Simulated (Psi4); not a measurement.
## Property calculation of C$_{2}$H$_{2}$BF

- system: C$_{2}$H$_{2}$BF, SMILES C#CBF
- method: r2SCAN50/cc-pVQZ, RKS (Psi4 1.11)

The geometry comes from this level: PBE0-D4/def2-TZVP.

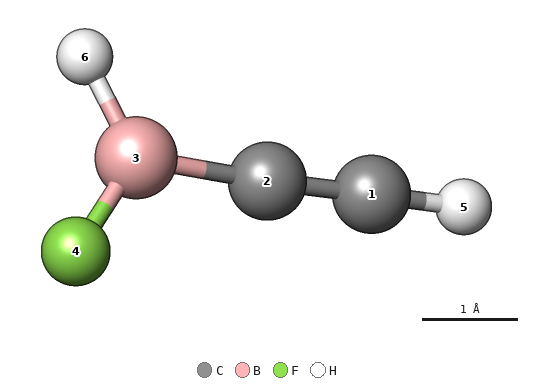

Fig. 1: The input geometry (ball-and-stick view, seen at a tilt; atoms are numbered from 1 in the order of the input). Bond lengths as drawn: B–C 1.52 Å, B–F 1.32 Å, B–H 1.19 Å, C–C 1.21 Å and C–H 1.07 Å.

The input (input.inp)
```
memory 1.6 GB

molecule m {
  0 1
  C     -0.021100     0.988400    -1.258500
  C      0.000900     0.222400    -0.327200
  B      0.026000    -0.684600     0.891800
  F      0.064900    -1.994400     0.729000
  H     -0.040400     1.658500    -2.087600
  H      0.011700    -0.254300     2.006400
  units angstrom
  no_reorient
  no_com
}

set {
  reference rks
  scf_type df
  df_scf_guess false
}

E, wfn = energy("r2scan50/cc-pVQZ", return_wfn=True)
oeprop(wfn, "WIBERG_LOWDIN_INDICES", "QUADRUPOLE", title="R2SCAN50")
```

Run as:
```bash
psi4 -i input.inp -o input.out -n 1
```

What the program printed
```
Psi4 1.11 release

   => Loading Basis Set <=

    Name: CC-PVQZ
    Role: ORBITAL
    Keyword: BASIS

         ---------------------------------------------------------
                                   SCF
                              RKS Reference
                        1 Threads,   1525 MiB Core
         ---------------------------------------------------------

  ==> Geometry <==

    Molecular point group: c1
    Full point group: C1

    Geometry (in Angstrom), charge = 0, multiplicity = 1:

       Center              X                  Y                   Z               Mass
    ------------   -----------------  -----------------  -----------------  -----------------
         C           -0.021100000000     0.988400000000    -1.258500000000    12.000000000000
         C            0.000900000000     0.222400000000    -0.327200000000    12.000000000000
         B            0.026000000000    -0.684600000000     0.891800000000    11.009305360000
         F            0.064900000000    -1.994400000000     0.729000000000    18.998403162730
         H           -0.040400000000     1.658500000000    -2.087600000000     1.007825032230
         H            0.011700000000    -0.254300000000     2.006400000000     1.007825032230

  Running in c1 symmetry.

  Rotational constants: A =      1.35300  B =      0.12857  C =      0.11742 [cm^-1]
  Rotational constants: A =  40561.85994  B =   3854.56943  C =   3520.14768 [MHz]
  Nuclear repulsion =   82.590252321099513

  Charge       = 0
  Multiplicity = 1
  Electrons    = 28
  Nalpha       = 14
  Nbeta        = 14

  ==> Algorithm <==

  SCF Algorithm Type is DF.
  DIIS enabled.
  MOM disabled.
  Fractional occupation disabled.
  Guess Type is SAD.
  Energy threshold   = 1.00e-06
  Density threshold  = 1.00e-06
  Integral threshold = 1.00e-12

  ==> Primary Basis <==

  Basis Set: CC-PVQZ
    Blend: CC-PVQZ
    Number of shells: 80
    Number of basis functions: 280
    Number of Cartesian functions: 350
    Spherical Harmonics?: true
    Max angular momentum: 4

  ==> DFT Potential <==

   => LibXC <=

    Version 7.1.2

   => Composite Functional: R2SCAN50 <=

    R2SCAN50 Hyb-GGA Exchange-Correlation Functional

    Deriv               =              1
    GGA                 =           TRUE
    Meta                =           TRUE

    Exchange Hybrid     =           TRUE
    MP2 Hybrid          =          FALSE

   => Exchange Functionals <=

    0.5000   Re-regularized SCAN exchange by Furness et al

   => Exact (HF) Exchange <=

    0.5000               HF

   => Correlation Functionals <=

    1.0000   Re-regularized SCAN correlation by Furness et al

   => LibXC Density Thresholds  <==

    XC_HYB_MGGA_XC_R2SCAN50:  1.00E-15

   => Molecular Quadrature <=

    Radial Scheme          =       TREUTLER
    Pruning Scheme         =           NONE
    Nuclear Scheme         =       TREUTLER

    Blocking Scheme        =         OCTREE
    BS radius alpha        =              1
    Pruning alpha          =              1
    Radial Points          =             75
    Spherical Points       =            302
    Total Points           =         131171
    Total Blocks           =           1054
    Max Points             =            256
    Max Functions          =            264
    Weights Tolerance      =       1.00E-15

   => Loading Basis Set <=

    Name: (CC-PVQZ AUX)
    Role: JKFIT
    Keyword: DF_BASIS_SCF

  ==> Integral Setup <==

  DFHelper Memory: AOs need 0.307 GiB; user supplied 0.307 GiB.
  SCF_SUBTYPE=INCORE selected. In-core MEM_DF algorithm will be used.
  Using in-core AOs.

  ==> MemDFJK: Density-Fitted J/K Matrices <==

    J tasked:                   Yes
    K tasked:                   Yes
    wK tasked:                   No
    Memory [MiB]:               313
    Algorithm:                 Core
    Schwarz Cutoff:           1E-12
    Mask sparsity (%):       7.3622
    Fitting Condition:        1E-10

   => Auxiliary Basis Set <=

  Basis Set: (CC-PVQZ AUX)
    Blend: CC-PVQZ-JKFIT
    Number of shells: 138
    Number of basis functions: 526
    Number of Cartesian functions: 700
    Spherical Harmonics?: true
    Max angular momentum: 5

  Cached 33.4% of DFT collocation blocks in 0.624 [GiB].

  Minimum eigenvalue in the overlap matrix is 1.1981766574E-05.
  Reciprocal condition number of the overlap matrix is 1.7448183970E-06.
    Using symmetric orthogonalization.

  ==> Pre-Iterations <==

  SCF Guess: Superposition of Atomic Densities via on-the-fly atomic UHF (no occupation information).

   -------------------------
    Irrep   Nso     Nmo
   -------------------------
     A        280     280
   -------------------------
    Total     280     280
   -------------------------

  ==> Iterations <==

                           Total Energy        Delta E     RMS |[F,P]|

   @DF-RKS iter SAD:  -200.95124333504850   -2.00951e+02   0.00000e+00
   @DF-RKS iter   1:  -201.89702100926527   -9.45778e-01   1.93841e-03 DIIS/ADIIS
   @DF-RKS iter   2:  -201.94543525346458   -4.84142e-02   1.52625e-03 DIIS/ADIIS
   @DF-RKS iter   3:  -202.02053817994988   -7.51029e-02   3.28194e-04 DIIS/ADIIS
   @DF-RKS iter   4:  -202.02420241002716   -3.66423e-03   1.02371e-04 DIIS/ADIIS
   @DF-RKS iter   5:  -202.02459393788490   -3.91528e-04   2.82167e-05 DIIS
   @DF-RKS iter   6:  -202.02461669057121   -2.27527e-05   7.07816e-06 DIIS
   @DF-RKS iter   7:  -202.02461834906123   -1.65849e-06   1.16308e-06 DIIS
   @DF-RKS iter   8:  -202.02461849070409   -1.41643e-07   3.39133e-07 DIIS
  Energy and wave function converged.

  ==> Post-Iterations <==

   Electrons on quadrature grid:
      Ntotal   =   27.9999805135 ; deviation = -1.949e-05

    Orbital Energies [Eh]
    ---------------------

    Doubly Occupied:

       1A    -25.409344     2A    -10.667635     3A    -10.640272
       4A     -7.196218     5A     -1.411059     6A     -0.899430
       7A     -0.704322     8A     -0.649658     9A     -0.597450
      10A     -0.573150    11A     -0.568433    12A     -0.440778
      13A     -0.377155    14A     -0.366292

    Virtual:

      15A     -0.032940    16A      0.046415    17A      0.091878
      18A      0.103632    19A      0.113482    20A      0.123146
      21A      0.143974    22A      0.188837    23A      0.200199
      24A      0.239584    25A      0.282821    26A      0.295208
      27A      0.309704    28A      0.345062    29A      0.348078
      30A      0.350874    31A      0.376218    32A      0.399416
      33A      0.399909    34A      0.428026    35A      0.462105
      36A      0.489326    37A      0.520824    38A      0.526331
      39A      0.539277    40A      0.593802    41A      0.635389
      42A      0.670645    43A      0.681822    44A      0.695757
      45A      0.713928    46A      0.729203    47A      0.738824
      48A      0.765297    49A      0.790590    50A      0.856626
      51A      0.887740    52A      0.905315    53A      0.913954
      54A      0.941054    55A      0.973777    56A      0.974035
      57A      1.007850    58A      1.051549    59A      1.071558
      60A      1.072159    61A      1.084984    62A      1.135364
      63A      1.164207    64A      1.175718    65A      1.286204
      66A      1.291896    67A      1.302745    68A      1.322121
      69A      1.328482    70A      1.361890    71A      1.407672
      72A      1.468217    73A      1.494457    74A      1.530590
      75A      1.555056    76A      1.634856    77A      1.681933
      78A      1.690609    79A      1.724328    80A      1.737414
      81A      1.762974    82A      1.767678    83A      1.787777
      84A      1.799974    85A      1.820300    86A      1.851170
      87A      1.881279    88A      1.893033    89A      1.974337
      90A      1.996140    91A      1.997699    92A      2.038954
      93A      2.061857    94A      2.083199    95A      2.131736
      96A      2.138575    97A      2.156423    98A      2.173045
      99A      2.177201   100A      2.247189   101A      2.250270
     102A      2.265782   103A      2.269434   104A      2.337102
     105A      2.397602   106A      2.451592   107A      2.519171
     108A      2.526380   109A      2.582398   110A      2.621771
     111A      2.630967   112A      2.657553   113A      2.674013
     114A      2.726324   115A      2.791804   116A      2.826535
     117A      2.901360   118A      2.938556   119A      3.038933
     120A      3.069484   121A      3.096456   122A      3.132098
     123A      3.185491   124A      3.310167   125A      3.350448
     126A      3.469476   127A      3.532063   128A      3.550758
     129A      3.608734   130A      3.614738   131A      3.620520
     132A      3.666015   133A      3.700401   134A      3.738801
     135A      3.773794   136A      3.819189   137A      3.824983
     138A      3.852506   139A      3.885182   140A      3.906947
     141A      4.004768   142A      4.044800   143A      4.086156
     144A      4.101840   145A      4.239954   146A      4.289738
     147A      4.320532   148A      4.350677   149A      4.379922
     150A      4.402752   151A      4.518119   152A      4.551493
     153A      4.567041   154A      4.619895   155A      4.629007
     156A      4.704106   157A      4.763484   158A      4.794352
     159A      4.806909   160A      4.843946   161A      4.871774
     162A      4.965819   163A      5.047398   164A      5.108670
     165A      5.129150   166A      5.176368   167A      5.192159
     168A      5.200979   169A      5.398713   170A      5.406788
     171A      5.423116   172A      5.433062   173A      5.476275
     174A      5.496908   175A      5.585491   176A      5.646166
     177A      5.660714   178A      5.734666   179A      5.739192
     180A      5.755319   181A      5.758033   182A      5.809955
     183A      5.828791   184A      5.918114   185A      5.952779
     186A      5.958719   187A      5.998945   188A      6.039164
     189A      6.044162   190A      6.078223   191A      6.119981
     192A      6.151466   193A      6.191575   194A      6.205940
     195A      6.229588   196A      6.239986   197A      6.255304
     198A      6.288081   199A      6.338239   200A      6.371423
     201A      6.379919   202A      6.408307   203A      6.473080
     204A      6.492483   205A      6.512119   206A      6.552789
     207A      6.556446   208A      6.668961   209A      6.687615
     210A      6.945689   211A      7.107626   212A      7.175825
     213A      7.220424   214A      7.354250   215A      7.359171
     216A      7.389071   217A      7.454194   218A      7.514294
     219A      7.530425   220A      7.638348   221A      7.747814
     222A      7.838290   223A      7.912583   224A      7.945685
     225A      7.986928   226A      8.081431   227A      8.098017
     228A      8.111826   229A      8.252183   230A      8.260083
     231A      8.371668   232A      8.474436   233A      8.662527
     234A      8.749187   235A      8.822007   236A      8.832809
     237A      8.869626   238A      8.916831   239A      8.962272
     240A      8.993562   241A      9.181006   242A      9.428159
     243A      9.573801   244A      9.671358   245A      9.905121
     246A     10.182342   247A     10.319254   248A     10.682343
     249A     11.409467   250A     11.608396   251A     11.635111
     252A     11.708756   253A     11.709215   254A     11.802270
     255A     11.802853   256A     12.009969   257A     12.041406
     258A     12.086314   259A     12.306194   260A     12.418986
     261A     12.996711   262A     13.324682   263A     13.435052
     264A     13.979822   265A     14.986323   266A     14.993762
     267A     15.324243   268A     15.423192   269A     15.775548
     270A     15.812901   271A     16.069832   272A     16.287056
     273A     16.371210   274A     16.568893   275A     16.757620
     276A     16.837188   277A     18.594400   278A     23.356700
     279A     26.270097   280A     54.130802

    Final Occupation by Irrep:
              A
    DOCC [    14 ]
    NA   [    14 ]
    NB   [    14 ]

  @DF-RKS Final Energy:  -202.02461849070409

   => Energetics <=

    Nuclear Repulsion Energy =             82.5902523210995128
    One-Electron Energy =                -439.3325609722075455
    Two-Electron Energy =                 168.1541804474221351
    DFT Exchange-Correlation Energy =     -13.4364902870181933
    Empirical Dispersion Energy =           0.0000000000000000
    VV10 Nonlocal Energy =                  0.0000000000000000
    Total Energy =                       -202.0246184907040856

Computation Completed

Properties will be evaluated at   0.000000,   0.000000,   0.000000 [a0]

Properties computed using the SCF density matrix

 Multipole Moments:

 ------------------------------------------------------------------------------------
     Multipole            Electronic (a.u.)      Nuclear  (a.u.)        Total (a.u.)
 ------------------------------------------------------------------------------------

 L = 1.  Multiply by 2.5417464519 to convert [e a0] to [Debye]
 Dipole X            :         -1.0840789            1.0661835           -0.0178954
 Dipole Y            :         24.6135144          -24.0063248            0.6071896
 Dipole Z            :         -2.9553759            2.6921038           -0.2632720
 Magnitude           :                                                    0.6620510

 ------------------------------------------------------------------------------------

	total time  =         23 seconds =       0.38 minutes

Properties will be evaluated at   0.000000,   0.000000,   0.000000 [a0]

Properties computed using the R2SCAN50 density matrix

 Multipole Moments:

 ------------------------------------------------------------------------------------
     Multipole            Electronic (a.u.)      Nuclear  (a.u.)        Total (a.u.)
 ------------------------------------------------------------------------------------

 L = 1.  Multiply by 2.5417464519 to convert [e a0] to [Debye]
 Dipole X            :         -1.0840789            1.0661835           -0.0178954
 Dipole Y            :         24.6135144          -24.0063248            0.6071896
 Dipole Z            :         -2.9553759            2.6921038           -0.2632720
 Magnitude           :                                                    0.6620510

 L = 2.  Multiply by 1.3450342976 to convert [e a0^2] to [Debye ang]
 Quadrupole XX       :        -16.7841967            0.1633164          -16.6208803
 Quadrupole XY       :          5.2200328           -5.1703170            0.0497158
 Quadrupole XZ       :         -2.8234192            2.8822637            0.0588445
 Quadrupole YY       :       -186.2413632          168.2533502          -17.9880130
 Quadrupole YZ       :         97.8900638         -100.0270471           -2.1369833
 Quadrupole ZZ       :       -111.9324602           97.4490471          -14.4834131
 Traceless XX        :         88.2018100          -88.4585881           -0.2567782
 Traceless YY        :        -81.2553565           79.6314456           -1.6239109
 Traceless ZZ        :         -6.9464535            8.8271425            1.8806890

 ------------------------------------------------------------------------------------

  Wiberg Bond Indices using Orthogonal Lowdin Orbitals:

  Irrep: 1 Size: 6 x 6

                 1                   2                   3                   4                   5

    1     0.00000000000000     2.66141408039485     0.54087177081286     0.01981102143135     1.06471731748078
    2     2.66141408039485     0.00000000000000     1.34437208959014     0.14927038351582     0.31196819178329
    3     0.54087177081286     1.34437208959014     0.00000000000000     2.48458169750073     0.04289868486728
    4     0.01981102143135     0.14927038351582     2.48458169750073     0.00000000000000     0.00220586923587
    5     1.06471731748078     0.31196819178329     0.04289868486728     0.00220586923587     0.00000000000000
    6     0.01951260019721     0.15178641781804     0.93239389264980     0.09435392774371     0.00200445212477

                 6

    1     0.01951260019721
    2     0.15178641781804
    3     0.93239389264980
    4     0.09435392774371
    5     0.00200445212477
    6     0.00000000000000

  Atomic Valences:

 #  #
 Irrep: 1
      1:    4.306326790317056
      2:    4.618811163102154
      3:    5.345118135420813
      4:    2.750222899427490
      5:    1.423794515491990
      6:    1.200051290533538

    Psi4 run time: 0:00:23.28
```

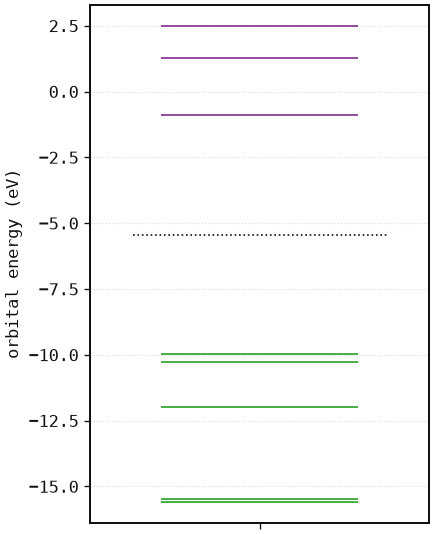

Fig. 2: Orbital energies near the frontier; the dotted line parts filled from empty levels, and levels within 0.02 eV of each other stand side by side. Highest filled −9.97 eV, lowest empty −0.90 eV, 9.07 eV apart.

Summary

| quantity | value |
| --- | --- |
| outcome | converged |
| total energy | −202.024618 hartree |
| basis functions | 280 |
| HOMO | −9.97 eV |
| LUMO | −0.90 eV |
| dipole moment | 1.68 D |
| hardware | 1 thread of Intel Xeon (Granite Rapids), 64 GiB of memory available, shared host |
| wall time | 24 s |
| peak memory | 1.2 GiB |

Settings chosen away from the usual ones: df_scf_guess set to false.
